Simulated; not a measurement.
## NaCl(001) slab, 2 layers: heat capacity C_V against temperature, fitted and tested on a withheld row

System: NaCl(001) slab, 2 layers, 2 Cl and 2 Na in the cell. Cell as run: a = 3.876, b = 3.876, c = 29.440 Å, angles 90.0, 90.0, 90.0°, 4 atoms. From the study “NaCl(001) slab, 2 layers: from the cell to its phonons”.

Method: DFT PBEsol, scalar-relativistic, plane waves, PAW. Settings shared by all rows: cutoff 420 eV, 8×8×1 k-mesh, 4×4×1 q-mesh, fixed occupations. Values taken over the cell's volume include its vacuum. The program's warnings: phonon interpolation lacks quadrupole term and symmetry narrowed by fft grid. Without the field, the optical modes at Γ span 65 to 210 cm⁻¹. In a sheet or slab the interpolated bending branch near Γ is rough, since the rotational sum rule isn't imposed. The starting cell was built on a prototype and not taken from a measurement. These are harmonic frequencies at zero temperature: anharmonic shifts, linewidths and thermal expansion are left out.

Harmonic thermodynamic functions per atom, from the density of states. Interpolated from a 4×4×1 q mesh.

The table, with one value held back:

```
temperature (K)  heat capacity C_V (J/mol-atom/K)
              0                              0.00
            100                             17.63
            200                             22.66
            300                             23.87
            400                             24.32
            500                             24.53
            600                             24.65
            700                             24.72
            800                             24.77
            900                             24.80
           1000                                 ?
```

**Question.** What heat capacity C_V should the row at temperature = 1000 K hold? Fit a suitable law to the other rows.

**Law.** At high temperature the harmonic heat capacity approaches 3R as C_V = 3R (1 − Θ²/20T² + b/T⁴), a parabola in 1/T², with Θ the second-moment Debye temperature. Only rows above 0.85 × 3R are used. In symbols, C_V = c0 + c1 w + c2 w², w = 10⁴/T², with heat capacity C_V in J/mol-atom/K.

**Fit.** Least squares on 8 rows gives c0 = 24.9198, c1 = -9.7929 and c2 = 3.0167.

| temperature (K) | w | computed | fit | computed − fit |
| --- | --- | --- | --- | --- |
| 200 | 0.25 | 22.66 | 22.660 | 0.000 |
| 300 | 0.11111 | 23.87 | 23.869 | 0.001 |
| 400 | 0.0625 | 24.32 | 24.320 | 0.000 |
| 500 | 0.04 | 24.53 | 24.533 | -0.003 |
| 600 | 0.027778 | 24.65 | 24.650 | 0.000 |
| 700 | 0.020408 | 24.72 | 24.721 | -0.001 |
| 800 | 0.015625 | 24.77 | 24.768 | 0.002 |
| 900 | 0.012346 | 24.80 | 24.799 | 0.001 |

The intercept, 24.92, stands against 3R = 24.94 J/(mol K). From the linear term, Θ = √(−20 × 10⁴ c1 / c0) = 280 K.

**Prediction.** At temperature = 1000 K, w = 0.01, so the law predicts 24.822 J/mol-atom/K. The computed value is 24.82 J/mol-atom/K, within one unit of its last digit of the prediction. The row lies beyond the fitted rows, so this is an extrapolation. The miss is of the size of the rounding of the printed values.

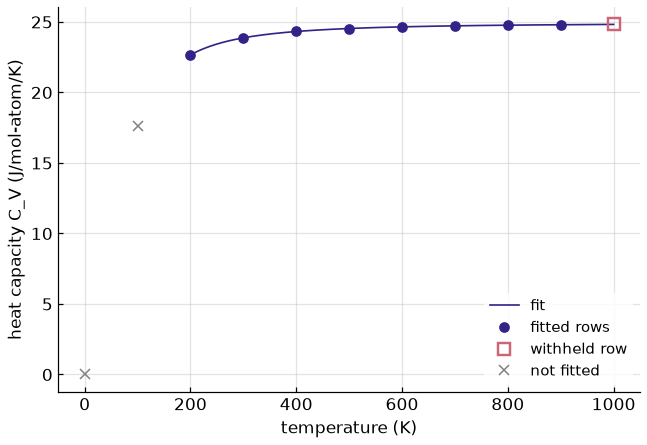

The rows, the fitted law and the withheld row.

Measured cost: 4.8 min on 8 threads of Arm Neoverse V1, shared host (DFPT phonons, PBEsol, NaCl, 4 atoms, k-mesh 8×8×1, cutoff 420 eV, q-mesh 4×4×1).

[Logs are printed without paths, hosts, clocks, repeated set-up lines and the standing remarks that a program may print on its own settings, such as how far it seeks lower states.]

[Hosts, paths, dates, database ids (printed as entryN), source tags and the programs' standing remarks are cut or masked in the printed files.]
